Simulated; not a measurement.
## Run report: CsTi, single-point calculation

CsTi (Pm-3m, 2 atoms in the cell), computed with DFT PBE, scalar-relativistic, plane waves, PAW, no spin polarisation.

The structure was made by swapping elements on the sites of another compound; it need not be a known phase. It belongs to a series of runs on one base structure; here: caesium chloride type (Pm-3m, No. 221). Figures and captions count atoms from 1; the log counts them from 0 in places.

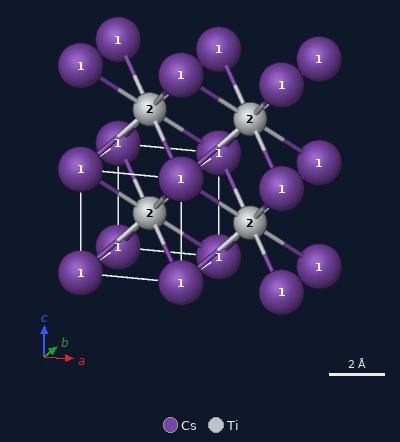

*The input geometry (ball-and-stick view of the cell of the calculation, repeated 2 × 1 × 2, seen slightly off an axis; atoms are numbered from 1 in the order of the input).*

Near neighbours in the crystal (not all of them lie inside the picture): Cs has 8 Ti at 3.42 Å; Ti has 8 Cs at 3.42 Å.

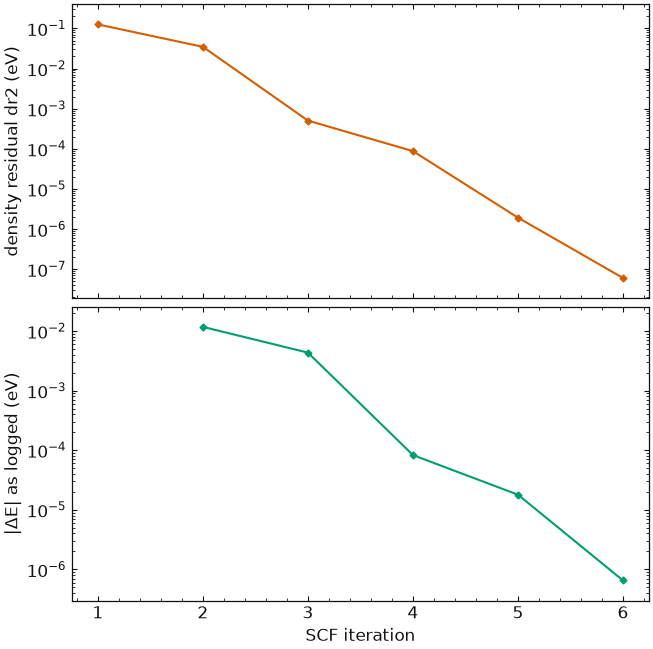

*Convergence of the self-consistent field: density residual dr2 and size of the energy change against the SCF iteration.*

The residual falls at every step.

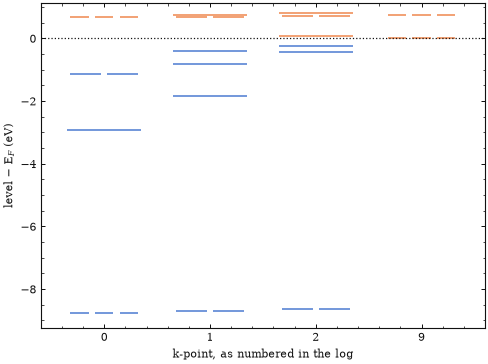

*Kohn–Sham levels near the Fermi level (dotted) at the few k-points that the log prints; levels within 0.02 eV of each other stand side by side.*

The system is metallic on the full mesh.

The input that produced these results follows, with the program's output.

**Input**
```yaml
crystal:
  lattice:
    - [3.9493100346, 0.0, 0.0]
    - [0.0, 3.9493100346, 0.0]
    - [0.0, 0.0, 3.9493100346]
  atoms:
    - { symbol: Cs, position: [0.0, 0.0, 0.0] }
    - { symbol: Ti, position: [0.5, 0.5, 0.5] }
basis:
  ecutwfc: 420
kpoints:
  mp_grid: { grid: [4, 4, 4] }
hamiltonian:
  xc: pbe
scf:
  occupations: { method: gaussian, width: 0.1 }
  lower_state_search: "off"
output:
  forces: true
  stress: true
  eigenvalues: true
```

Launch command:
```bash
dft run input.yaml --threads 1 --pin off --max-ram 2560MiB --backend cpu --events-out ev --progress --plain --runs-dir out
```

**What the program printed**
```
Engine: dft, aarch64-unknown-linux-gnu
Pseudopotentials: kind: paw
Pseudopotential: Cs, paw, valence charge 9, recommended cutoff 420 eV (normal), Cs.paw
Pseudopotential: Ti, paw, valence charge 12, recommended cutoff 420 eV (normal), Ti.paw
Functional definition: PBE
  parameter kappa = 0.804
  parameter beta = 0.06672455060314922
  exchange = pbe_x(kappa = kappa, mu = beta*pi^2/3)
  correlation = pbe_c(beta = beta)
Crystal: 2 atoms, lattice volume = 61.598 Å³
Basis set: ecut = 420 eV, 1213 PW (Γ), exchange–correlation on 54×54×54 points (8 copies of the dense FFT grid, shifted against one another)
Bands: 15, of which v1, the nominal top of the filled ones, is band 11 counted from 1 (10 counted from 0)
Symmetry: 48 space group operations
Space group: Pm-3m (ITA 221), of the structure as read, at distance tolerance 3.9e-5 Å
k-points: 10 of 64
Non-local potential: Cs, projectors of the file, l = 0: 3, l = 1: 2, l = 2: 2, l = 3: 2
Non-local potential: Ti, projectors of the file, l = 0: 3, l = 1: 2, l = 2: 3, l = 3: 1
PAW form: soft (Blöchl's): semilocal exchange-correlation on the pseudo side does not see the compensation charge
PAW one-centre angular grid: Cs, 194 points (default); XC on 64 Gauss nodes
PAW one-centre angular grid: Ti, 590 points (default); XC on 64 Gauss nodes
Initial density: superposition of atomic densities (neutral atoms: chi_scale 0, normalization atom), corrected by the library's trained network
Initial wavefunctions: pseudopotential atomic-orbital guess
Functional: x = pbe(κ = 0.804, μ = 0.2195149727645171), c = pbe(β = 0.06672455060314922)
SCF iter   1: F=—  HF=-8166.561092 eV  |F-HF|=—  |Δ(HF+E_count)|=         —  Δρ=1.03e-2  dr2=1.26e-1  ethr=1.77e-3  ⟨swp⟩=5.4  Hψ=819  notcnv=0
preconditioner: auto → Kerker (q_TF=auto, 2.280 Å⁻¹)  [metal: Δε(μ)=0.046 eV  Ē_g=6.484 eV  σ=0.100 eV  W_gap=0.26  n_scr=18 (ndim 8)  ℏωp=15.7 eV  f_vac=0.000  D(μ)=7.45/eV (n_scr^D=92)]
SCF iter   2: F=—  HF=-8166.549356 eV  |F-HF|=—  |Δ(HF+E_count)|=   1.17e-2  Δρ=4.99e-3  dr2=3.48e-2  ethr=6.00e-4  ⟨swp⟩=1.9  Hψ=255  notcnv=0
SCF iter   3: F=—  HF=-8166.545023 eV  |F-HF|=—  |Δ(HF+E_count)|=   4.33e-3  Δρ=7.81e-4  dr2=5.06e-4  ethr=1.66e-4  ⟨swp⟩=1.9  Hψ=164  notcnv=0
SCF iter   4: F=—  HF=-8166.544940 eV  |F-HF|=—  |Δ(HF+E_count)|=   8.27e-5  Δρ=2.39e-4  dr2=8.78e-5  ethr=2.41e-6  ⟨swp⟩=2.4  Hψ=228  notcnv=0
SCF iter   5: F=—  HF=-8166.544922 eV  |F-HF|=—  |Δ(HF+E_count)|=   1.79e-5  Δρ=5.43e-5  dr2=1.93e-6  ethr=4.18e-7  ⟨swp⟩=1.9  Hψ=164  notcnv=0
SCF iter   6: F=-8166.544923 eV  HF=-8166.544923 eV  |F-HF|=1.26e-8  |Δ(HF+E_count)|=   6.52e-7  Δρ=9.94e-6  dr2=6.07e-8  ethr=4.76e-10  ⟨swp⟩=3.1  Hψ=617  notcnv=0
SCF 1 converged in 6 iterations: F = -8166.544923 eV  dr2 = 6.07e-8
  greatest PAW one-centre occupation: 0.999 electrons in one spin orbital (limit 2), on the Ti atom at site 1 (counted from 0), in its partial waves of l = 0
SCF converged after 6 iterations
Free energy (F): -8166.544923 eV
Harris-Foulkes:  -8166.544923 eV  (|F-HF|=1.26e-8)
Internal energy: -8166.506880 eV  (E = F + TS)
E sigma→0 (E₀):  -8166.525901 eV
Entropy (-TS):   -0.038043 eV (-19.022 meV/atom)
Fermi energy:    9.284762 eV
--- Per-component energies (eV) ---
  E_band       = -225.656245
  E_kinetic    = 413.755381
  E_local      = -1273.062490  (includes V_loc(G=0)·N_el)
  E_nonlocal   = 42.799555
  E_hartree    = 515.265774
  E_xc         = -269.976183
  E_vxc        = -246.279151  (∫ρ·V_xc dr)
  E_paw        = -6115.676433  (= ΣΔE_a)
  E_vpaw       = -193.398193  (= ΣTr[D̂ρ^β])
  E_aug_tail   = 0.000112  (compensation charges beyond the density's cutoff)
  E_ewald      = -1479.612595
  E_smearing   = -0.038043  (= −TS)
  E_closure    = 0.000000  (closes the sum)
  Σ components = -8166.544923   (vs F -8166.544923, Δ=0.00e0)
--- Forces (eV/Å), atoms counted from 1 ---
  atom   1  Cs    -0.00000000     0.00000000    -0.00000000
  atom   2  Ti     0.00000000    -0.00000000     0.00000000
  max |Σ_I F_I| component: 5.21e-29 eV/Å
--- Stress (GPa, compression-positive) ---
        0.963700       0.000000      -0.000000
       -0.000000       0.963700       0.000000
        0.000000       0.000000       0.963700
  P = ⅓ Tr σ = 0.9637 GPa (9.637 kbar)
--- Band table (eV; the first three rows and the last of 10) ---
  k-point 0: bands = ["-48.1617", "-24.4285", "-24.4285", "-24.4285", "-13.0831", "0.5344", "0.5344", "0.5344", "6.3461", "8.1611", "8.1611", "9.9531", "9.9531", "9.9531", "12.9989"]
  k-point 1: bands = ["-48.1613", "-24.4359", "-24.4279", "-24.4279", "-13.0150", "-0.3013", "0.5872", "0.5872", "7.4314", "8.4577", "8.8740", "9.9583", "9.9583", "10.0185", "12.4701"]
  k-point 2: bands = ["-48.1610", "-24.4432", "-24.4273", "-24.4273", "-12.9448", "-0.9593", "0.6412", "0.6412", "8.8512", "9.0459", "9.3579", "10.0143", "10.0143", "10.0867", "10.9607"]
  k-point 9: bands = ["-48.1598", "-24.4396", "-24.4396", "-24.4396", "-12.7139", "-0.4242", "-0.4242", "-0.4242", "9.3117", "9.3117", "9.3117", "10.0358", "10.0358", "10.0358", "10.4684"]
```

**Results in brief**

```json
{"quantity": "outcome", "value": "converged"}
{"quantity": "space group (tolerance 0.01 Å)", "value": "Pm-3m (221)"}
{"quantity": "electrons treated", "value": "21"}
{"quantity": "free energy", "value": "−8166.5449 eV"}
{"quantity": "Fermi energy", "value": "9.285 eV"}
{"quantity": "gap on the k-point mesh", "value": "none (metallic)"}
{"quantity": "pressure", "value": "0.96 GPa"}
{"quantity": "largest force (length of the vector)", "value": "under 0.001 eV/Å"}
{"quantity": "hardware", "value": "1 thread of Arm Neoverse V2, 24 GiB of memory available, shared host"}
{"quantity": "wall time", "value": "0.81 s"}
{"quantity": "peak memory", "value": "0.29 GiB"}
```
